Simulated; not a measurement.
# Cooling Ta2O5 (98 atoms) from the melt by DFT dynamics, part 2 of 7

Wanted: the structure of Ta2O5 (98 atoms) in the melt and after a fast quench.

Kohn-Sham DFT, r2SCAN, PAW (set soft_2), plane waves.

The cell: 70 O and 28 Ta. Only the Γ point is sampled, in a cell whose shortest periodic width is 11 Å. No spin–orbit coupling is included.

So far. Step 2 (Single point at the start): The r.m.s. force component of 2.3 eV/Å sets the starting point.

## (3) Melting at 3400 K

The random start is held at a high temperature, to make it forget its packing.

input.yaml reads:

```yaml
crystal:
  lattice:
    - [11.1116, 0.0, 0.0]
    - [0.0, 11.1116, 0.0]
    - [0.0, 0.0, 11.1116]
  atoms:
    [... the 98 atom lines of step 2 ...]
kpoints:
  mp_grid: { grid: [1, 1, 1] }
hamiltonian:
  xc: r2scan
scf:
  occupations: { method: fermi_dirac, width: 0.293 }
output:
  forces: true
md:
  timestep: 1.5
  n_steps: 370
  ensemble: nvt_langevin
  temperature: 3400
  initial_velocities: maxwell_boltzmann
  seed: 1295
```

Started as:

```
$ dft run input.yaml --threads 32 --pin off --max-ram 143360MiB --backend cuda --events-out ev --progress --plain --runs-dir out
```

The program printed:

```text
Warning: md: disabling space-group detection — thermal motion breaks the input geometry's symmetry, so no spatial operation reduces the k-mesh or symmetrises the density; time reversal is kept, so that k and −k are solved as one point where they differ and the mesh holds both, and exact exchange and, on two spinor components, a DFT+U term hold to it where the run has them: [...]
[...]
Crystal: 98 atoms, lattice volume = 1371.923 Å³
Basis set: ecut = 500 eV, 34889 PW (Γ), exchange–correlation on 360×360×360 points (64 copies of the dense FFT grid, shifted against one another)
Bands: 524, of which v1, the nominal top of the filled ones, is band 392 counted from 1 (391 counted from 0)
Symmetry: 1 space group operations
k-points: 1
[...]
SCF iter   1: F=—  HF=-318071.372665 eV  |F-HF|=—  |Δ(HF+E_count)|=         —  Δρ=2.38e-2  dr2=2.10e1  dr2_τ=2.80e0  ethr=1.77e-3  ⟨swp⟩=5.0  Hψ=1876  notcnv=0
[...]
SCF iter   2: F=—  HF=-318071.453795 eV  |F-HF|=—  |Δ(HF+E_count)|=   8.11e-2  Δρ=1.30e-2  dr2=3.52e0  dr2_τ=9.88e-1  ethr=1.77e-3  ⟨swp⟩=2.0  Hψ=609  notcnv=0
[...]
SCF iter  10: F=-318071.188903 eV  HF=-318071.188903 eV  |F-HF|=4.37e-9  |Δ(HF+E_count)|=   2.32e-8  Δρ=7.61e-7  dr2=1.06e-8  dr2_τ=1.61e-9  ethr=1.25e-11  ⟨swp⟩=3.0  Hψ=1349  notcnv=0
SCF 1 converged in 10 iterations: F = -318071.188903 eV  dr2 = 1.06e-8
[...]
md step     0: t =     0.00 fs  T =  3365.3 K  F+E_penalty+E_count = -318071.18890305 eV  E_kin = 42.629948 eV  (10 SCF iters)
[... from here on, the SCF cycles and remarks between the steps are left out ...]
md step    20: t =    30.00 fs  T =  8647.3 K  F+E_penalty+E_count = -318156.53033771 eV  E_kin = 109.539932 eV  (13 SCF iters)
md step    44: t =    66.00 fs  T =  7497.8 K  F+E_penalty+E_count = -318181.85395829 eV  E_kin = 94.977834 eV  (9 SCF iters)
md step    68: t =   102.00 fs  T =  6967.3 K  F+E_penalty+E_count = -318210.71288727 eV  E_kin = 88.257549 eV  (10 SCF iters)
md step    92: t =   138.00 fs  T =  5605.9 K  F+E_penalty+E_count = -318224.50735513 eV  E_kin = 71.013148 eV  (10 SCF iters)
md step   116: t =   174.00 fs  T =  5098.3 K  F+E_penalty+E_count = -318239.66734286 eV  E_kin = 64.582092 eV  (9 SCF iters)
md step   140: t =   210.00 fs  T =  4904.8 K  F+E_penalty+E_count = -318249.17640239 eV  E_kin = 62.131443 eV  (13 SCF iters)
md step   164: t =   246.00 fs  T =  4662.6 K  F+E_penalty+E_count = -318256.23815154 eV  E_kin = 59.063065 eV  (9 SCF iters)
md step   188: t =   282.00 fs  T =  4574.7 K  F+E_penalty+E_count = -318261.16969128 eV  E_kin = 57.949871 eV  (10 SCF iters)
md step   212: t =   318.00 fs  T =  4326.2 K  F+E_penalty+E_count = -318267.58820104 eV  E_kin = 54.802252 eV  (10 SCF iters)
md step   236: t =   354.00 fs  T =  3892.7 K  F+E_penalty+E_count = -318268.87656115 eV  E_kin = 49.310068 eV  (10 SCF iters)
md step   260: t =   390.00 fs  T =  3750.3 K  F+E_penalty+E_count = -318274.37398571 eV  E_kin = 47.506309 eV  (12 SCF iters)
md step   284: t =   426.00 fs  T =  4181.3 K  F+E_penalty+E_count = -318284.22733980 eV  E_kin = 52.966651 eV  (10 SCF iters)
md step   300: t =   450.00 fs  T =  3697.1 K  F+E_penalty+E_count = -318281.07943722 eV  E_kin = 46.833382 eV  (12 SCF iters)
md step   304: t =   456.00 fs  T =  3873.2 K  F+E_penalty+E_count = -318282.49637039 eV  E_kin = 49.064084 eV  (9 SCF iters)
md step   308: t =   462.00 fs  T =  4034.6 K  F+E_penalty+E_count = -318282.36245182 eV  E_kin = 51.108642 eV  (9 SCF iters)
md step   312: t =   468.00 fs  T =  4061.7 K  F+E_penalty+E_count = -318282.54153156 eV  E_kin = 51.451731 eV  (10 SCF iters)
md step   316: t =   474.00 fs  T =  3855.1 K  F+E_penalty+E_count = -318280.94682420 eV  E_kin = 48.834995 eV  (9 SCF iters)
md step   320: t =   480.00 fs  T =  3792.0 K  F+E_penalty+E_count = -318281.14173851 eV  E_kin = 48.035097 eV  (12 SCF iters)
md step   324: t =   486.00 fs  T =  3729.0 K  F+E_penalty+E_count = -318278.77661234 eV  E_kin = 47.237619 eV  (9 SCF iters)
md step   328: t =   492.00 fs  T =  3624.1 K  F+E_penalty+E_count = -318277.60038245 eV  E_kin = 45.907638 eV  (9 SCF iters)
md step   332: t =   498.00 fs  T =  3673.2 K  F+E_penalty+E_count = -318277.90057864 eV  E_kin = 46.529808 eV  (9 SCF iters)
md step   336: t =   504.00 fs  T =  3872.3 K  F+E_penalty+E_count = -318278.45735399 eV  E_kin = 49.052360 eV  (9 SCF iters)
md step   340: t =   510.00 fs  T =  4030.3 K  F+E_penalty+E_count = -318276.66623878 eV  E_kin = 51.053406 eV  (11 SCF iters)
md step   344: t =   516.00 fs  T =  3793.6 K  F+E_penalty+E_count = -318276.49179998 eV  E_kin = 48.054967 eV  (11 SCF iters)
md step   348: t =   522.00 fs  T =  3707.0 K  F+E_penalty+E_count = -318277.71363130 eV  E_kin = 46.958761 eV  (9 SCF iters)
md step   352: t =   528.00 fs  T =  3831.1 K  F+E_penalty+E_count = -318277.87547389 eV  E_kin = 48.530309 eV  (9 SCF iters)
md step   356: t =   534.00 fs  T =  3700.3 K  F+E_penalty+E_count = -318276.76910863 eV  E_kin = 46.873709 eV  (9 SCF iters)
md step   360: t =   540.00 fs  T =  3813.5 K  F+E_penalty+E_count = -318276.89972927 eV  E_kin = 48.307803 eV  (11 SCF iters)
md step   364: t =   546.00 fs  T =  3546.3 K  F+E_penalty+E_count = -318271.88251744 eV  E_kin = 44.922516 eV  (9 SCF iters)
md step   368: t =   552.00 fs  T =  3832.8 K  F+E_penalty+E_count = -318275.07208786 eV  E_kin = 48.551962 eV  (10 SCF iters)
md step   369: t =   553.50 fs  T =  4196.2 K  F+E_penalty+E_count = -318277.70417183 eV  E_kin = 53.154809 eV  (9 SCF iters)
md step   370: t =   555.00 fs  T =  4372.0 K  F+E_penalty+E_count = -318280.07201637 eV  E_kin = 55.382200 eV  (12 SCF iters)
SCF converged after 12 iterations
the last check of whether an eigenvalue changes by more than its tolerance under the output density was not made (final_scf_spared)
Free energy (F): -318280.072016 eV
[...]
Internal energy: -318277.617159 eV  (E = F + TS)
E sigma→0 (E₀):  -318278.844588 eV
Entropy (-TS):   -2.454857 eV (-25.050 meV/atom)
Fermi energy:    8.414563 eV
[...]
--- Forces (eV/Å), atoms counted from 1 ---
[... 98 lines of forces left out ...]
  max |Σ_I F_I| component: 1.43e-4 eV/Å
--- MD trajectory: 370 steps, t = 0.0 → 555.0 fs ---
  final state: T = 4372.0 K   F+E_penalty+E_count = -318280.07201637 eV   E_kin = 55.382200 eV
```

It took 5 min on 1 × NVIDIA GB200 with 32 threads of Arm Neoverse V2, shared host; peak memory 1.6 GiB.

That memory is the host's.

The program notes that it switched symmetry off.

Rows from the run:

| time (fs) | T (K) | potential (meV/atom) |
| --- | --- | --- |
| 0.0 | 3365 | 0.0 |
| 36.0 | 9112 | -1011.7 |
| 78.0 | 7002 | -1232.3 |
| 114.0 | 6854 | -1519.4 |
| 156.0 | 5379 | -1664.9 |
| 186.0 | 4464 | -1697.5 |
| 228.0 | 4392 | -1792.3 |
| 258.0 | 4464 | -1858.2 |
| 300.0 | 4539 | -2005.8 |
| 330.0 | 4785 | -2070.7 |
| 372.0 | 3785 | -2041.7 |
| 408.0 | 3645 | -2072.9 |
| 450.0 | 3697 | -2141.7 |
| 480.0 | 3792 | -2142.4 |
| 522.0 | 3707 | -2107.4 |
| 555.0 | 4372 | -2131.5 |

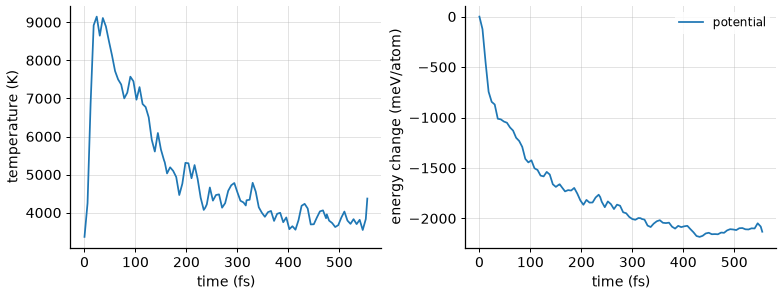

Temperature and energies against time.

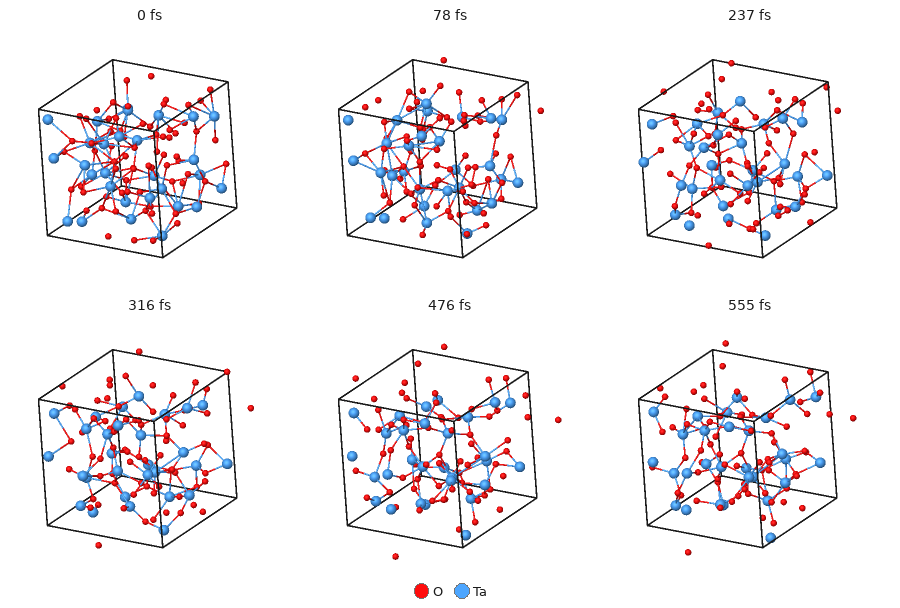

6 frames of the run. Bonds to atoms that aren't drawn are left out.

Mean square displacement from the first frame to the last: O 6.1 Å², Ta 1.9 Å².

The mean square displacement by time lag:

| time lag (fs) | O (Å²) | Ta (Å²) |
| --- | --- | --- |
| 2 | 0.00183 | 1.5e-4 |
| 24 | 0.320 | 0.0339 |
| 46 | 0.685 | 0.106 |
| 70 | 0.990 | 0.203 |
| 81 | 1.10 | 0.248 |
| 105 | 1.34 | 0.352 |
| 128 | 1.54 | 0.447 |
| 150 | 1.75 | 0.536 |
| 174 | 1.98 | 0.626 |
| 196 | 2.19 | 0.706 |
| 208 | 2.31 | 0.746 |
| 231 | 2.52 | 0.820 |
| 254 | 2.72 | 0.895 |
| 278 | 2.91 | 0.976 |

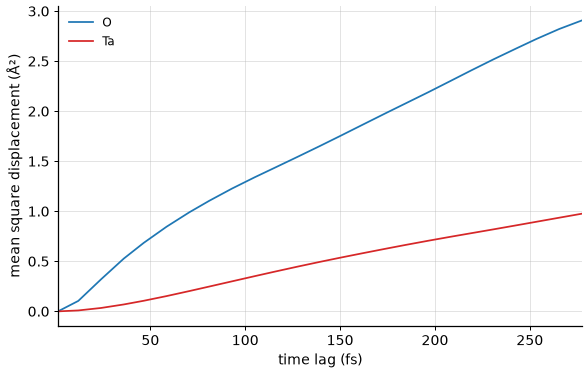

Mean square displacement, plotted against time lag.

Over the second half of 555 fs the temperature averages 4008 K, falling from about 4461 to 3816 K (means over the first and last quarter of that half). From first frame to last O has the largest mean square displacement, 6.1 Å² at the end; the farthest move is 4.31 Å. By the end of the lags followed (0.28 ps), the least mobile element has a mean square displacement of 0.98 Å², too little over such short lags to show that the memory of the start is lost. The mean temperature of 4008 K lies well off the 3400 K of the input, so the thermostat hasn't yet brought the run to equilibrium. The run spans 0.56 ps, too short for its means to be equilibrium values.

## (4) Liquid at 2550 K

The hot cell is sampled with a Nosé–Hoover thermostat, which disturbs diffusion little, and with stress on.

input.yaml reads:

```yaml
crystal:
  lattice:
    - [11.1116, 0.0, 0.0]
    - [0.0, 11.1116, 0.0]
    - [0.0, 0.0, 11.1116]
  atoms:
    - { symbol: O, position: [0.92191, 0.02477, 0.84308] }
    - { symbol: O, position: [0.36509, 0.90983, 0.3025] }
    - { symbol: O, position: [0.43665, 0.43877, 0.32757] }
    - { symbol: O, position: [0.35832, 0.99116, 0.51248] }
    [... 88 atom lines left out ...]
    - { symbol: Ta, position: [0.04434, 0.60561, 0.25698] }
    - { symbol: Ta, position: [0.74637, 0.51363, 0.45468] }
    - { symbol: Ta, position: [0.73324, 0.47266, 0.1449] }
    - { symbol: Ta, position: [0.22414, 0.54358, 0.98697] }
    - { symbol: Ta, position: [0.01451, 0.13508, 0.92937] }
    - { symbol: Ta, position: [0.40239, 0.92405, 0.92441] }
kpoints:
  mp_grid: { grid: [1, 1, 1] }
hamiltonian:
  xc: r2scan
scf:
  occupations: { method: fermi_dirac, width: 0.22 }
output:
  forces: true
  stress: true
md:
  timestep: 1.5
  n_steps: 350
  ensemble: nvt_nose_hoover
  temperature: 2550
  initial_velocities: maxwell_boltzmann
  seed: 5641
```

The program printed:

```text
[...]
Warning: output.stress: scf.convergence.dr2_threshold = 9.8e-8 eV (the default of an md: trajectory) is looser than the 9.8e-9 eV advised for a printed stress (1e-10 eV for each atom of the cell: 98). What an SCF threshold leaves in a stress goes as its square root, and in the free energy as the threshold itself, and one threshold admits the most on a small cell: [...]
[...]
Crystal: 98 atoms, lattice volume = 1371.923 Å³
Basis set: ecut = 500 eV, 34889 PW (Γ), exchange–correlation on 360×360×360 points (64 copies of the dense FFT grid, shifted against one another)
Bands: 511, of which v1, the nominal top of the filled ones, is band 392 counted from 1 (391 counted from 0)
Symmetry: 1 space group operations
k-points: 1
[...]
SCF iter   1: F=—  HF=-318278.762257 eV  |F-HF|=—  |Δ(HF+E_count)|=         —  Δρ=1.63e-2  dr2=5.90e0  dr2_τ=7.18e0  ethr=1.77e-3  ⟨swp⟩=5.0  Hψ=1978  notcnv=0
[...]
SCF iter   2: F=—  HF=-318285.566353 eV  |F-HF|=—  |Δ(HF+E_count)|=    6.80e0  Δρ=4.47e-2  dr2=4.24e1  dr2_τ=2.87e0  ethr=7.53e-4  ⟨swp⟩=2.0  Hψ=1070  notcnv=0  recentre
[...]
SCF 1 converged in 16 iterations: F = -318279.571366 eV  dr2 = 8.62e-8
[...]
md step    24: t =    36.00 fs  T =  3254.0 K  F+E_penalty+E_count = -318289.52285469 eV  E_kin = 40.799527 eV  conserved = -318247.62251346 eV  P_inst = 2.2365 GPa  (6 SCF iters)
[... from here on, the SCF cycles and remarks between the steps are left out ...]
md step    60: t =    90.00 fs  T =  3154.7 K  F+E_penalty+E_count = -318293.34922783 eV  E_kin = 39.554019 eV  conserved = -318247.62434136 eV  P_inst = 0.7317 GPa  (12 SCF iters)
md step    96: t =   144.00 fs  T =  3063.0 K  F+E_penalty+E_count = -318296.56411865 eV  E_kin = 38.404673 eV  conserved = -318247.66807450 eV  P_inst = 4.4074 GPa  (6 SCF iters)
md step   132: t =   198.00 fs  T =  2758.3 K  F+E_penalty+E_count = -318296.78268971 eV  E_kin = 34.584785 eV  conserved = -318247.64984640 eV  P_inst = 1.8255 GPa  (7 SCF iters)
md step   168: t =   252.00 fs  T =  2863.2 K  F+E_penalty+E_count = -318301.68677300 eV  E_kin = 35.899954 eV  conserved = -318247.68318364 eV  P_inst = 4.8802 GPa  (7 SCF iters)
md step   204: t =   306.00 fs  T =  2621.0 K  F+E_penalty+E_count = -318302.30000856 eV  E_kin = 32.863045 eV  conserved = -318247.67881006 eV  P_inst = 6.5362 GPa  (7 SCF iters)
md step   240: t =   360.00 fs  T =  2497.3 K  F+E_penalty+E_count = -318304.24127360 eV  E_kin = 31.311876 eV  conserved = -318247.67583274 eV  P_inst = 4.0406 GPa  (11 SCF iters)
md step   276: t =   414.00 fs  T =  2609.3 K  F+E_penalty+E_count = -318309.17980049 eV  E_kin = 32.715823 eV  conserved = -318247.69469327 eV  P_inst = 3.5804 GPa  (6 SCF iters)
md step   308: t =   462.00 fs  T =  2341.9 K  F+E_penalty+E_count = -318308.37285141 eV  E_kin = 29.363227 eV  conserved = -318247.67748019 eV  P_inst = 2.1812 GPa  (6 SCF iters)
md step   312: t =   468.00 fs  T =  2373.4 K  F+E_penalty+E_count = -318309.00544213 eV  E_kin = 29.758373 eV  conserved = -318247.69640131 eV  P_inst = 2.4112 GPa  (6 SCF iters)
md step   316: t =   474.00 fs  T =  2470.6 K  F+E_penalty+E_count = -318310.43853848 eV  E_kin = 30.977547 eV  conserved = -318247.70449601 eV  P_inst = 1.8842 GPa  (6 SCF iters)
md step   320: t =   480.00 fs  T =  2440.5 K  F+E_penalty+E_count = -318310.24352879 eV  E_kin = 30.600063 eV  conserved = -318247.69309457 eV  P_inst = 1.7376 GPa  (11 SCF iters)
md step   324: t =   486.00 fs  T =  2462.6 K  F+E_penalty+E_count = -318310.69484867 eV  E_kin = 30.877195 eV  conserved = -318247.68879362 eV  P_inst = 2.1963 GPa  (6 SCF iters)
md step   328: t =   492.00 fs  T =  2592.6 K  F+E_penalty+E_count = -318312.52475167 eV  E_kin = 32.506994 eV  conserved = -318247.71508907 eV  P_inst = 3.0730 GPa  (6 SCF iters)
md step   332: t =   498.00 fs  T =  2454.9 K  F+E_penalty+E_count = -318310.96007604 eV  E_kin = 30.780594 eV  conserved = -318247.70295859 eV  P_inst = 4.8501 GPa  (7 SCF iters)
md step   336: t =   504.00 fs  T =  2347.2 K  F+E_penalty+E_count = -318309.73661075 eV  E_kin = 29.429833 eV  conserved = -318247.68031481 eV  P_inst = 5.6123 GPa  (6 SCF iters)
md step   340: t =   510.00 fs  T =  2552.3 K  F+E_penalty+E_count = -318312.49275697 eV  E_kin = 32.001522 eV  conserved = -318247.72527076 eV  P_inst = 3.8446 GPa  (11 SCF iters)
md step   344: t =   516.00 fs  T =  2469.8 K  F+E_penalty+E_count = -318311.57023533 eV  E_kin = 30.966296 eV  conserved = -318247.69875380 eV  P_inst = 1.7720 GPa  (7 SCF iters)
md step   348: t =   522.00 fs  T =  2398.2 K  F+E_penalty+E_count = -318310.79312578 eV  E_kin = 30.069541 eV  conserved = -318247.69266922 eV  P_inst = -0.1581 GPa  (5 SCF iters)
md step   349: t =   523.50 fs  T =  2405.6 K  F+E_penalty+E_count = -318310.91703880 eV  E_kin = 30.161710 eV  conserved = -318247.69524839 eV  P_inst = -0.5477 GPa  (6 SCF iters)
md step   350: t =   525.00 fs  T =  2418.2 K  F+E_penalty+E_count = -318311.10753962 eV  E_kin = 30.319797 eV  conserved = -318247.69917448 eV  P_inst = -0.8516 GPa  (11 SCF iters)
SCF converged after 11 iterations
[...]
Free energy (F): -318311.107540 eV
[...]
Internal energy: -318310.437127 eV  (E = F + TS)
E sigma→0 (E₀):  -318310.772333 eV
Entropy (-TS):   -0.670413 eV (-6.841 meV/atom)
Fermi energy:    8.103735 eV
[...]
--- Forces (eV/Å), atoms counted from 1 ---
[... 98 lines of forces left out ...]
  max |Σ_I F_I| component: 1.41e-4 eV/Å
--- Stress (GPa, compression-positive) ---
       -4.193762      -0.957719       3.450755
       -0.957720      -1.009244      -1.966858
        3.450756      -1.966855      -4.506421
  P = ⅓ Tr σ = -3.2365 GPa (-32.365 kbar)
--- MD trajectory: 350 steps, t = 0.0 → 525.0 fs ---
[...]
conserved energy: peak-to-peak 1.341e-1 eV (1.368e-3 eV/atom) over 525.0 fs
```

Run time: 4.1 min. Hardware: 1 × NVIDIA GB200 with 32 threads; peak memory 1.7 GiB; 20 min of CPU time.

That memory is the host's.

The program notes that the SCF threshold is loose for the stress.

Rows from the run:

| time (fs) | T (K) | potential (meV/atom) | conserved (meV/atom) |
| --- | --- | --- | --- |
| 0.0 | 2550 | 0.0 | 0.00 |
| 36.0 | 3254 | -101.5 | -0.24 |
| 72.0 | 3075 | -109.5 | -0.27 |
| 102.0 | 2856 | -115.4 | -0.32 |
| 138.0 | 2953 | -154.7 | -0.26 |
| 174.0 | 2908 | -174.6 | -0.42 |
| 210.0 | 2555 | -158.3 | -0.53 |
| 240.0 | 2741 | -202.3 | -0.81 |
| 282.0 | 2834 | -241.5 | -0.86 |
| 318.0 | 2473 | -220.5 | -0.59 |
| 354.0 | 2375 | -232.7 | -0.82 |
| 384.0 | 2885 | -317.5 | -1.09 |
| 420.0 | 2627 | -307.8 | -0.85 |
| 456.0 | 2578 | -321.9 | -1.23 |
| 492.0 | 2593 | -336.3 | -1.19 |
| 525.0 | 2418 | -321.8 | -1.02 |

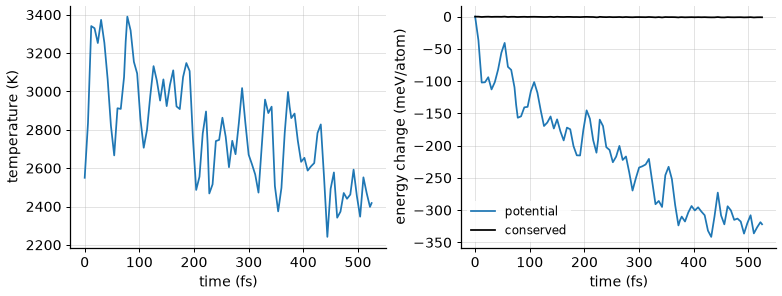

Temperature and energies against time.

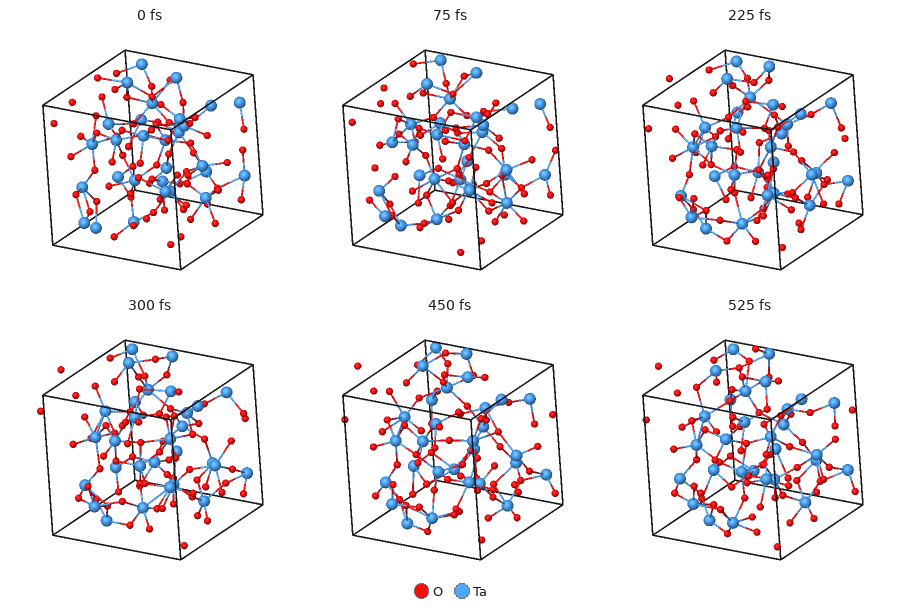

6 frames of the run. Bonds to atoms that aren't drawn are left out.

Mean square displacement from the first frame to the last: O 2.9 Å², Ta 1.2 Å².

Table of mean square displacement by time lag:

| time lag (fs) | O (Å²) | Ta (Å²) |
| --- | --- | --- |
| 2 | 9.6e-4 | 9.4e-5 |
| 33 | 0.244 | 0.0392 |
| 56 | 0.390 | 0.0946 |
| 88 | 0.541 | 0.191 |
| 120 | 0.688 | 0.284 |
| 142 | 0.799 | 0.347 |
| 176 | 0.957 | 0.436 |
| 207 | 1.11 | 0.518 |
| 230 | 1.22 | 0.575 |
| 262 | 1.37 | 0.659 |

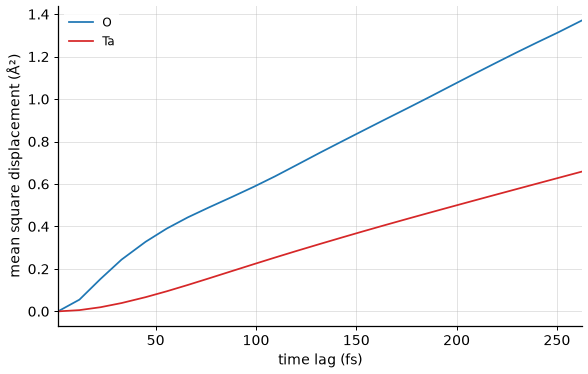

Mean square displacement, plotted against time lag.

Over the second half of 525 fs the temperature averages 2628 K with swings of 192 K r.m.s. The conserved energy stays within 1.4 meV/atom, peak to peak. From first frame to last O has the largest mean square displacement, 2.9 Å² at the end; the farthest move is 3.25 Å. By the end of the lags followed (0.26 ps), the least mobile element has a mean square displacement of 0.66 Å², too little over such short lags to show that the memory of the start is lost. The potential energy still drifts by -50 meV/atom between the last two quarters, so the cell isn't at equilibrium and its averages are those of a relaxing fluid. The run spans 0.53 ps, too short for its means to be equilibrium values.

[end of part 2 of 7]

[Logs are printed without paths, hosts, clocks, repeated set-up lines and the standing remarks that a program may print on its own settings, such as how far it seeks lower states.]

[Hosts, paths, dates, database ids (printed as entryN), source tags and the programs' standing remarks are cut or masked in the printed files.]
